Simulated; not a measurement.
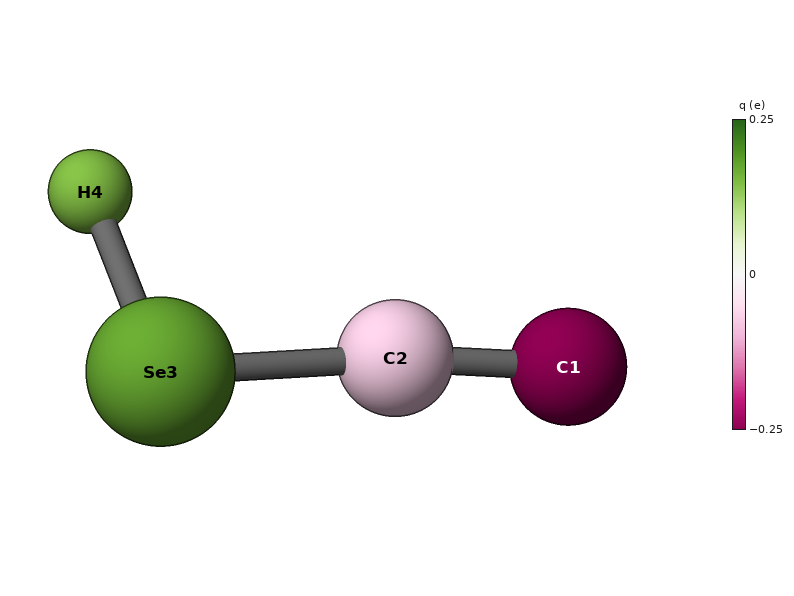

Atoms are coloured by their Mulliken charges. Charge 0, doublet. The geometry was computed by an optimisation with PBE0-D4/def2-TZVP. No frequency run is at hand to confirm it as a minimum. Method: UKS PBE0-D4/def2-TZVP.

Give the Mulliken charges atom by atom.

```csv
atom,value (e)
C1,−0.25
C2,−0.07
Se3,0.17
H4,0.15
```

Mulliken values depend strongly on the basis set and can even reverse the polarity of a bond.

Timing: the PBE0-D4/def2-TZVP relaxation behind this (4 atoms in its input) needed 42 s of wall time on 2 threads of Arm Neoverse V1. The host was shared, and the program was a development build.
